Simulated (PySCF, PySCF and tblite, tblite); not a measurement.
**indan-4-amine (C₉H₁₁N): conformers and averaged spectra**

Aim: find the conformers of indan-4-amine (C₉H₁₁N) (`Nc1cccc2c1CCC2`), weigh them, and average their properties.

Computed with tblite 0.8.0 (tight binding) and PySCF 2.14.0 (DFT, with response routines of our own); each step states its level. Atoms count from 0 throughout.

## Step 1: The molecule as given

21 atoms, charge 0, multiplicity 1; geometry from: MMFF94s geometry.

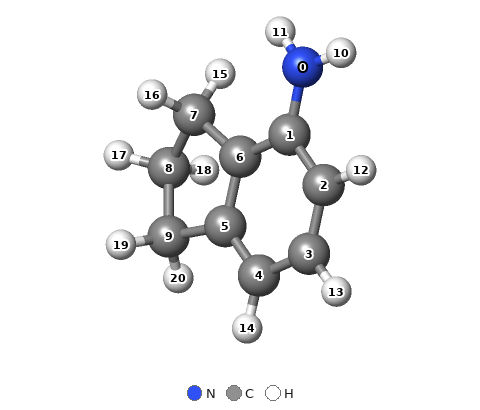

The starting geometry (nitrogen blue, carbon grey, hydrogen white), atoms numbered.

## Step 2: GFN2-xTB relaxation, conformer 1

Job settings and geometry (Å):

```
{"job": {"xc": "GFN2-xTB", "basis": "xTB", "kind": "relax"}, "charge": 0, "multiplicity": 1}
N      1.663900     2.036300    -0.735800
C      1.321500     0.779400    -0.298100
C      2.334900    -0.135700     0.086000
C      2.010100    -1.395800     0.585700
C      0.681800    -1.793200     0.768000
C     -0.312100    -0.895500     0.397800
C      0.010000     0.376000    -0.117500
C     -1.239400     1.161000    -0.356900
C     -2.298300     0.041600    -0.381800
C     -1.791600    -1.067700     0.542600
H      2.615600     2.273600    -0.927200
H      0.931100     2.659100    -1.068100
H      3.367100     0.145600    -0.006800
H      2.816600    -2.083300     0.869900
H      0.434200    -2.757400     1.171300
H     -1.229000     1.697800    -1.299500
H     -1.420400     1.857200     0.467500
H     -3.295700     0.399400    -0.090100
H     -2.391900    -0.344400    -1.399800
H     -2.086100    -0.892600     1.582100
H     -2.131400    -2.044600     0.210100
```

Started as:

```console
$ OMP_NUM_THREADS=1 python ens_run.py task.json out
```

One launch serves the whole session.

The program printed:

```text
step      E/eV     max force
  0    -756.56822    1.069
  1    -756.61776    0.572
  2    -756.63249    0.278
  3    -756.64108    0.162
  4    -756.64484    0.147
  5    -756.64782    0.154
  6    -756.65083    0.176
  7    -756.65550    0.210
  8    -756.66114    0.211
  9    -756.66585    0.164
 10    -756.66962    0.114
 11    -756.67234    0.103
 12    -756.67436    0.094
 13    -756.67602    0.093
 14    -756.67701    0.066
 15    -756.67766    0.053
 16    -756.67810    0.044
 17    -756.67844    0.037
 18    -756.67844    0.037
 19    -756.67860    0.028
 20    -756.67885    0.024
 21    -756.67895    0.026
 22    -756.67929    0.035
 23    -756.67957    0.036
 24    -756.67979    0.029
 25    -756.67996    0.027
 26    -756.68014    0.028
 27    -756.68032    0.029
 28    -756.68047    0.028
 29    -756.68057    0.021
 30    -756.68065    0.018
 31    -756.68071    0.015
 32    -756.68074    0.012
 33    -756.68078    0.013
 34    -756.68081    0.018
 35    -756.68086    0.017
 36    -756.68091    0.014
 37    -756.68094    0.012
 38    -756.68097    0.014
 39    -756.68100    0.014
 40    -756.68104    0.015
 41    -756.68108    0.014
 42    -756.68112    0.017
 43    -756.68116    0.017
 44    -756.68121    0.016
 45    -756.68128    0.018
 46    -756.68133    0.019
 47    -756.68139    0.017
 48    -756.68144    0.018
 49    -756.68149    0.014
 50    -756.68153    0.010
 51    -756.68155    0.011
 52    -756.68157    0.011
 53    -756.68158    0.010
 54    -756.68160    0.010
 55    -756.68161    0.009
 56    -756.68162    0.005
 57    -756.68162    0.006
 58    -756.68163    0.006
 59    -756.68164    0.006
 60    -756.68164    0.005
 61    -756.68165    0.004
 62    -756.68165    0.005
 63    -756.68166    0.006
 64    -756.68166    0.006
 65    -756.68167    0.005
 66    -756.68167    0.005
 67    -756.68168    0.004
 68    -756.68168    0.004
```

Gain 0.113 eV; displacement 0.06 Å root mean square.

## Step 3: DFT optimisation, start 1: PBE0-D3(BJ)/def2-SVP

Job settings and geometry (Å):

```
{"job": {"kind": "geom", "xc": "PBE0", "basis": "def2-SVP", "d3": "d3bj", "grid": 1, "maxiter": 40}, "charge": 0, "multiplicity": 1}
N      1.651222     2.071321    -0.630086
C      1.332066     0.786079    -0.224255
C      2.334584    -0.124710     0.120153
C      2.023222    -1.380422     0.604055
C      0.703132    -1.777721     0.760676
C     -0.293041    -0.885862     0.413993
C      0.010377     0.377283    -0.075220
C     -1.244749     1.151503    -0.365746
C     -2.332393     0.065647    -0.373305
C     -1.780422    -1.068042     0.503830
H      2.585172     2.192597    -0.989345
H      0.942731     2.549541    -1.163376
H      3.368673     0.169057     0.004945
H      2.822160    -2.061331     0.859293
H      0.462414    -2.759629     1.139445
H     -1.204248     1.692138    -1.313972
H     -1.424114     1.882709     0.428057
H     -3.291311     0.438321    -0.015919
H     -2.469957    -0.300752    -1.392115
H     -2.100450    -0.948170     1.542846
H     -2.103984    -2.052615     0.165574
```

The program printed:

```text
step   0  E = -403.60252367  max force = 0.009974
step   1  E = -403.60422053  max force = 0.001748
step   2  E = -403.60423734  max force = 0.000291
step   3  E = -403.60423583  max force = 0.000554
step   4  E = -403.60423841  max force = 0.000164
optimisation converged
```

It took 2 min on 1 thread of Intel Xeon, shared host; peak memory 0.9 GiB.

Gain 0.047 eV; displacement 0.02 Å root mean square.

## Step 4: Shieldings, conformer 1: wB97X-D/pcSseg-1 in chloroform

Job settings and geometry (Å):

```
{"job": {"xc": "wB97X-D", "basis": "pcSseg-1", "solvent": "chloroform", "kind": "nmr", "pop": true}, "charge": 0, "multiplicity": 1}
N      1.557989     1.995751    -0.891256
C      1.252953     0.715965    -0.468233
C      2.259971    -0.202698    -0.122107
C      1.939735    -1.468673     0.361847
C      0.611979    -1.869852     0.520565
C     -0.389300    -0.967186     0.169875
C     -0.080035     0.302253    -0.323201
C     -1.331357     1.089323    -0.605215
C     -2.424339     0.006495    -0.615891
C     -1.884044    -1.125390     0.272538
H      2.487722     2.132381    -1.265414
H      0.841679     2.473125    -1.422396
H      3.308274     0.087696    -0.234718
H      2.749565    -2.156978     0.617246
H      0.369052    -2.863493     0.903429
H     -1.295462     1.650447    -1.555294
H     -1.506479     1.837507     0.190688
H     -3.405222     0.382075    -0.289862
H     -2.545096    -0.369878    -1.644446
H     -2.199414    -0.992413     1.323564
H     -2.235918    -2.121501    -0.037400
```

The program printed:

```text
coarse grid: 17656 points
cycle   1  E = -404.0571974485  dE =  2.149e+00  |g| = 3.514e-01  |ddm| = 4.519e+00
cycle   2  E = -404.0842970373  dE = -2.710e-02  |g| = 2.253e-01  |ddm| = 6.718e-01
cycle   3  E = -404.0951913961  dE = -1.089e-02  |g| = 4.717e-02  |ddm| = 2.004e-01
cycle   4  E = -404.0956954745  dE = -5.041e-04  |g| = 1.977e-02  |ddm| = 7.895e-02
cycle   5  E = -404.0957920359  dE = -9.656e-05  |g| = 3.083e-03  |ddm| = 2.376e-02
cycle   6  E = -404.0957950398  dE = -3.004e-06  |g| = 1.173e-03  |ddm| = 5.693e-03
final grid: 170960 points
cycle   7  E = -404.1596743053  dE = -2.524e-04  |g| = 5.970e-03  |ddm| = 8.080e-02
cycle   8  E = -404.1596785151  dE = -4.210e-06  |g| = 5.178e-03  |ddm| = 1.307e-02
cycle   9  E = -404.1596835700  dE = -5.055e-06  |g| = 6.350e-04  |ddm| = 3.385e-03
cycle  10  E = -404.1596836937  dE = -1.237e-07  |g| = 3.081e-04  |ddm| = 1.598e-03
cycle  11  E = -404.1596837192  dE = -2.555e-08  |g| = 5.691e-05  |ddm| = 4.161e-04
cycle  12  E = -404.1596837212  dE = -2.000e-09  |g| = 3.105e-05  |ddm| = 1.657e-04
cycle  13  E = -404.1596837216  dE = -3.954e-10  |g| = 9.246e-06  |ddm| = 6.536e-05
converged SCF energy = -404.1596837216

GIAO shielding tensors (ppm)
atom      isotropic    diamagn.    paramagn.     s11        s22        s33       span
  0 N      195.374     318.563    -123.190    165.410    180.734    239.978     74.568
  1 C       33.688     250.604    -216.916    -54.410      5.728    149.747    204.157
  2 C       69.561     254.759    -185.199    -16.980     63.453    162.208    179.188
  3 C       49.573     255.659    -206.086    -61.842     38.568    171.993    233.835
  4 C       66.552     250.679    -184.127    -31.105     59.594    171.167    202.272
  5 C       31.443     260.390    -228.946    -67.872     14.870    147.332    215.205
  6 C       53.632     261.012    -207.380    -25.928     43.123    143.700    169.628
  7 C      153.900     244.981     -91.081    134.132    158.376    169.192     35.059
  8 C      156.853     247.817     -90.965    130.506    169.387    170.665     40.159
  9 C      149.306     246.013     -96.707    121.870    156.503    169.545     47.674
 10 H       27.853      29.868      -2.015     20.535     26.178     36.847     16.312
 11 H       27.964      33.121      -5.157     19.829     28.855     35.208     15.379
 12 H       24.776      30.856      -6.080     20.737     25.501     28.090      7.353
 13 H       24.154      29.471      -5.317     20.801     25.327     26.333      5.531
 14 H       24.562      31.618      -7.056     20.709     25.243     27.733      7.024
 15 H       28.844      30.571      -1.727     23.202     28.720     34.610     11.408
 16 H       28.780      30.030      -1.250     23.713     27.730     34.898     11.185
 17 H       29.329      28.389       0.940     24.299     27.373     36.314     12.016
 18 H       29.451      29.846      -0.395     24.045     28.182     36.128     12.083
 19 H       28.502      29.413      -0.910     23.602     27.305     34.600     10.998
 20 H       28.598      29.160      -0.562     23.239     27.552     35.004     11.765
```

Run time: 77 s. Hardware: 1 thread of Intel Xeon, shared host; peak memory 1.3 GiB.

In short: HOMO -7.55 eV, LUMO 1.86 eV; dipole 2.17 D.

## Step 5: Single-point energy, conformer 1: B3LYP/def2-SVPD in chloroform

The job, as its differences from that of step 4:

```diff
@@ -1,2 +1,2 @@
-{"job": {"xc": "wB97X-D", "basis": "pcSseg-1", "solvent": "chloroform", "kind": "nmr", "pop": true}, "charge": 0, "multiplicity": 1}
+{"job": {"xc": "B3LYP", "basis": "def2-SVPD", "solvent": "chloroform", "kind": "sp"}, "charge": 0, "multiplicity": 1}
 N      1.557989     1.995751    -0.891256
```

The program printed:

```text
coarse grid: 17656 points
cycle   1  E = -403.9406757917  dE =  1.475e+00  |g| = 4.945e-01  |ddm| = 1.995e+01
cycle   2  E = -403.9231756955  dE =  1.750e-02  |g| = 5.700e-01  |ddm| = 5.566e+00
cycle   3  E = -404.0094935810  dE = -8.632e-02  |g| = 6.351e-02  |ddm| = 2.548e+00
cycle   4  E = -404.0099926783  dE = -4.991e-04  |g| = 4.437e-02  |ddm| = 3.936e-01
cycle   5  E = -404.0105156802  dE = -5.230e-04  |g| = 8.698e-03  |ddm| = 1.766e-01
cycle   6  E = -404.0105336291  dE = -1.795e-05  |g| = 3.238e-03  |ddm| = 4.479e-02
cycle   7  E = -404.0105361971  dE = -2.568e-06  |g| = 2.427e-04  |ddm| = 1.481e-02
final grid: 170960 points
cycle   8  E = -404.0874299814  dE = -7.426e-05  |g| = 5.825e-03  |ddm| = 4.574e-01
cycle   9  E = -404.0874269133  dE =  3.068e-06  |g| = 6.873e-03  |ddm| = 5.981e-02
cycle  10  E = -404.0874391944  dE = -1.228e-05  |g| = 7.354e-04  |ddm| = 3.136e-02
cycle  11  E = -404.0874393113  dE = -1.169e-07  |g| = 3.190e-04  |ddm| = 3.553e-03
cycle  12  E = -404.0874393381  dE = -2.681e-08  |g| = 7.700e-05  |ddm| = 1.230e-03
cycle  13  E = -404.0874393395  dE = -1.361e-09  |g| = 2.585e-05  |ddm| = 3.783e-04
cycle  14  E = -404.0874393396  dE = -1.606e-10  |g| = 3.977e-06  |ddm| = 1.494e-04
converged SCF energy = -404.0874393396
```

It took 46 s on 1 thread of Intel Xeon, shared host; peak memory 1.2 GiB.

This run: HOMO -5.62 eV, LUMO -0.07 eV; dipole 2.16 D.

## Step 6: Couplings, conformer 1: B3LYP/pcSseg-1+pcJ-1

The job, as its differences from that of step 5:

```diff
@@ -1,2 +1,2 @@
-{"job": {"xc": "B3LYP", "basis": "def2-SVPD", "solvent": "chloroform", "kind": "sp"}, "charge": 0, "multiplicity": 1}
+{"job": {"xc": "B3LYP", "basis": {"default": "pcSseg-1", "H": "pcJ-1"}, "nuclei": ["H", "F", "P", "Si", "B"], "kind": "j"}, "charge": 0, "multiplicity": 1}
 N      1.557989     1.995751    -0.891256
```

The program printed:

```text
coarse grid: 17656 points
cycle   1  E = -404.1592371149  dE =  1.561e+00  |g| = 5.413e-01  |ddm| = 4.271e+00
cycle   2  E = -404.1319509847  dE =  2.729e-02  |g| = 6.422e-01  |ddm| = 1.302e+00
cycle   3  E = -404.2380138189  dE = -1.061e-01  |g| = 8.877e-02  |ddm| = 8.114e-01
cycle   4  E = -404.2392045333  dE = -1.191e-03  |g| = 5.578e-02  |ddm| = 1.534e-01
cycle   5  E = -404.2400341728  dE = -8.296e-04  |g| = 1.024e-02  |ddm| = 6.890e-02
cycle   6  E = -404.2400577641  dE = -2.359e-05  |g| = 4.262e-03  |ddm| = 1.503e-02
cycle   7  E = -404.2400621510  dE = -4.387e-06  |g| = 4.574e-04  |ddm| = 4.201e-03
final grid: 170960 points
cycle   8  E = -404.3194823873  dE = -5.859e-05  |g| = 6.701e-03  |ddm| = 4.909e-02
cycle   9  E = -404.3194784404  dE =  3.947e-06  |g| = 7.872e-03  |ddm| = 1.450e-02
cycle  10  E = -404.3194936928  dE = -1.525e-05  |g| = 6.514e-04  |ddm| = 8.399e-03
cycle  11  E = -404.3194937543  dE = -6.150e-08  |g| = 3.991e-04  |ddm| = 1.009e-03
cycle  12  E = -404.3194937950  dE = -4.069e-08  |g| = 9.127e-05  |ddm| = 4.380e-04
cycle  13  E = -404.3194937969  dE = -1.899e-09  |g| = 3.691e-05  |ddm| = 1.252e-04
cycle  14  E = -404.3194937972  dE = -3.247e-10  |g| = 5.155e-06  |ddm| = 4.618e-05
converged SCF energy = -404.3194937972

Indirect spin-spin couplings (Hz)
  i      j    bonds     total        FC       PSO       DSO        SD
 10 H   11 H    2     -1.215    -1.566     5.318    -4.967         -
 10 H   14 H    6     -0.302    -0.085     1.021    -1.238         -
 10 H   15 H    5      0.222     0.362     0.872    -1.013         -
 10 H   17 H    6     -0.193    -0.025     0.971    -1.138         -
 10 H   18 H    6     -0.160    -0.010     0.745    -0.894         -
 10 H   19 H    6     -0.216    -0.034     0.932    -1.114         -
 10 H   20 H    6     -0.200    -0.018     0.919    -1.100         -
 11 H   12 H    4     -0.438    -0.101     1.663    -2.000         -
 11 H   13 H    5      0.311     0.554     1.241    -1.484         -
 11 H   14 H    6     -0.322    -0.089     1.044    -1.277         -
 11 H   15 H    5      0.268    -0.250    -2.628     3.146         -
 11 H   16 H    5      0.568     0.417    -0.867     1.018         -
 11 H   19 H    6     -0.272    -0.148     0.642    -0.766         -
 11 H   20 H    6     -0.182    -0.040     0.752    -0.894         -
 12 H   13 H    3      8.746     8.968     0.005    -0.227         -
 12 H   14 H    4      0.435     0.743     1.408    -1.717         -
 12 H   16 H    5      0.272     0.453     0.844    -1.025         -
 12 H   18 H    6     -0.161    -0.001     0.735    -0.895         -
 12 H   19 H    6     -1.391    -1.202     0.874    -1.064         -
 12 H   20 H    6     -0.731    -0.536     0.914    -1.109         -
 13 H   14 H    3      8.256     8.477     0.121    -0.341         -
 13 H   15 H    6     -0.872    -0.670     0.927    -1.129         -
 13 H   16 H    6     -1.469    -1.272     0.887    -1.084         -
 13 H   18 H    6     -0.154     0.003     0.710    -0.866         -
 13 H   19 H    5      0.396     0.558     0.771    -0.932         -
 14 H   15 H    5      0.562     0.780     1.091    -1.309         -
 14 H   16 H    5      0.469     0.665     0.946    -1.143         -
 14 H   19 H    4     -1.470    -1.442    -0.045     0.017         -
 14 H   20 H    4     -0.708    -0.812    -0.733     0.837         -
 15 H   16 H    2    -16.474   -16.566     1.776    -1.684         -
 15 H   17 H    3      0.402     0.605     0.921    -1.124         -
 15 H   18 H    3     10.221    10.174    -0.428     0.474         -
 15 H   19 H    4      0.590     0.845     1.504    -1.759         -
 15 H   20 H    4     -0.252    -0.029     1.325    -1.548         -
 16 H   17 H    3      8.628     8.605    -0.195     0.218         -
 16 H   18 H    3     12.504    12.841     2.047    -2.385         -
 16 H   19 H    4      2.272     2.306    -0.251     0.217         -
 16 H   20 H    4      0.543     0.801     1.517    -1.775         -
 17 H   18 H    2    -13.777   -13.738     2.004    -2.043         -
 17 H   19 H    3      8.832     8.819    -0.161     0.173         -
 17 H   20 H    3      0.397     0.612     0.982    -1.197         -
 18 H   19 H    3     13.115    13.462     2.094    -2.442         -
 18 H   20 H    3     10.089    10.066    -0.306     0.329         -
 19 H   20 H    2    -17.305   -17.348     1.921    -1.878         -
```

Wall time 95 s (1 thread of Intel Xeon, shared host); peak memory 1.4 GiB.

This run: HOMO -5.51 eV, LUMO 0.07 eV; dipole 1.76 D.

## Step 7: Averages: properties at wB97X-D/pcSseg-1 in chloroform

Job settings and geometry (Å):

```
{"job": {"study": "conf", "smiles": "Nc1cccc2c1CCC2", "search": {"seed": 6137, "n_embed": 90, "ff_keep": 18, "window": 3.0, "nmax": 6, "temps": [150, 200, 250, 298.15, 400], "t_ref": 298.15, "order": 0.0005, "geom": true}, "level": {"nmr": {"xc": "wB97X-D", "basis": "pcSseg-1", "solvent": "chloroform"}, "sp": {"xc": "B3LYP", "basis": "def2-SVPD", "solvent": "chloroform"}, "j": {"xc": "B3LYP", "basis": {"default": "pcSseg-1", "H": "pcJ-1"}, "nuclei": ["H", "F", "P", "Si", "B"], "top": 4}}, "kind": "conf"}, "charge": 0, "multiplicity": 1}
N      1.557989     1.995751    -0.891256
C      1.252953     0.715965    -0.468233
C      2.259971    -0.202698    -0.122107
C      1.939735    -1.468673     0.361847
C      0.611979    -1.869852     0.520565
C     -0.389300    -0.967186     0.169875
C     -0.080035     0.302253    -0.323201
C     -1.331357     1.089323    -0.605215
C     -2.424339     0.006495    -0.615891
C     -1.884044    -1.125390     0.272538
H      2.487722     2.132381    -1.265414
H      0.841679     2.473125    -1.422396
H      3.308274     0.087696    -0.234718
H      2.749565    -2.156978     0.617246
H      0.369052    -2.863493     0.903429
H     -1.295462     1.650447    -1.555294
H     -1.506479     1.837507     0.190688
H     -3.405222     0.382075    -0.289862
H     -2.545096    -0.369878    -1.644446
H     -2.199414    -0.992413     1.323564
H     -2.235918    -2.121501    -0.037400
```

The program printed:

```text
conformer  sym    E(xTB)   E(DFT)   G(298.15 K)  weight  dipole/D
    1     C1      0.000    0.000    0.000   1.0000    2.159

mean shielding (ppm) by class
class atoms           150 K      200 K      250 K   298.15 K      400 K
  0 N  0            195.374    195.374    195.374    195.374    195.374
  1 C  1             33.688     33.688     33.688     33.688     33.688
  2 C  2             69.561     69.561     69.561     69.561     69.561
  3 C  3             49.573     49.573     49.573     49.573     49.573
  4 C  4             66.552     66.552     66.552     66.552     66.552
  5 C  5             31.443     31.443     31.443     31.443     31.443
  6 C  6             53.632     53.632     53.632     53.632     53.632
  7 C  7              153.9      153.9      153.9      153.9      153.9
  8 C  8            156.853    156.853    156.853    156.853    156.853
  9 C  9            149.306    149.306    149.306    149.306    149.306
 10 H  10,11         27.909     27.909     27.909     27.909     27.909
 11 H  12            24.776     24.776     24.776     24.776     24.776
 12 H  13            24.154     24.154     24.154     24.154     24.154
 13 H  14            24.562     24.562     24.562     24.562     24.562
 14 H  15,16         28.812     28.812     28.812     28.812     28.812
 15 H  17,18          29.39      29.39      29.39      29.39      29.39
 16 H  19,20          28.55      28.55      28.55      28.55      28.55
```

Wall time 3.7 min (1 thread of Intel Xeon, shared host). This counts the runs that the step sums up.

The search (ETKDG and KDG, MMFF94s, GFN2-xTB) embedded 90 structures, kept 1 distinct ones after the force field and 1 after xTB; 1 within 3.0 kcal/mol was carried on. Energies: B3LYP/def2-SVPD in chloroform with D3(BJ).

Conformer by conformer (298 K):

```csv
no.,group,mirror pair,ΔE xTB,ΔE DFT,ΔG,weight (%),μ (D),H10–N0–C1–C2 (°),"A, B, C (GHz)"
1,C1,yes,0.00,0.00,0.00,100.0,2.16,22,"2.09, 1.39, 0.85"
```

Energies in kcal/mol. ΔG holds xTB vibrations and rotation, symmetry numbers and mirror pairs.

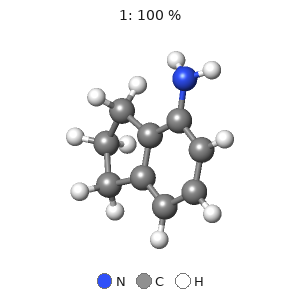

The one conformer.

Shifts against references run at the same level (¹³C TMS 185.3, ¹H TMS 31.36, ¹⁵N NH3 266.2 ppm of shielding), by class of atoms, at 298 K:

```csv
atoms,environment,average
C5,substituted aromatic carbon,153.8
C1,aromatic carbon bearing nitrogen,151.6
C3,aromatic CH,135.7
C6,substituted aromatic carbon,131.6
C4,aromatic CH,118.7
C2,aromatic CH,115.7
C9,sp3 CH2 on an aromatic ring,36.0
C7,sp3 CH2 on an aromatic ring,31.4
C8,sp3 CH2 in a ring,28.4
H13,hydrogen on an aromatic CH,7.21
H14,hydrogen on an aromatic CH,6.80
H12,hydrogen on an aromatic CH,6.59
"H10, H11",hydrogen on an aniline-type nitrogen,3.45
"H19, H20",hydrogen on an sp3 CH2 on an aromatic ring,2.81
"H15, H16",hydrogen on an sp3 CH2 on an aromatic ring,2.55
"H17, H18",hydrogen on an sp3 CH2 in a ring,1.97
N0,aniline-type nitrogen,70.8
```

Couplings (Hz, B3LYP/pcSseg-1+pcJ-1; one pair named for each class), from conformers that hold 100 % of the weight:

```csv
pair,bonds,average
H19–H20,2,-17.3
H15–H16,2,-16.5
H17–H18,2,-13.8
H10–H11,2,-1.2
H17–H19,3,9.5
H15–H18,3,9.4
H12–H13,3,8.8
H13–H14,3,8.3
H17–H20,3,6.8
H15–H17,3,6.5
H14–H19,4,-1.1
H15–H20,4,1.0
H15–H19,4,0.6
```

Effective distances for nuclear Overhauser effects, ⟨r⁻⁶⟩^(−1/6) over all pairs of two classes (Å): H12···H13 2.47; H13···H14 2.50; H15···H17 2.57; H17···H19 2.58; H10···H12 2.69; H10···H15 2.76; H14···H19 3.00; H15···H19 3.64.

## Step 8: Results

| quantity | value |
| --- | --- |
| conformers | 1; the first in weight is no. 1 (C1), 100 % at 298 K |
| root-mean-square dipole | 2.16 D |
| averaged ¹³C shifts (wB97X-D/pcSseg-1 in chloroform) | 153.8, 151.6, 135.7, 131.6, 118.7, 115.7, 36.0, 31.4, 28.4 ppm |
| averaged ¹H shifts (wB97X-D/pcSseg-1 in chloroform) | 7.21, 6.80, 6.59, 3.45, 2.81, 2.55, 1.97 ppm |

What this shows: The search found one conformer in the window, so the averages are its own values. Protons on O, N, S or Se exchange and bind to solvent, so their values hold for the lone molecule only.
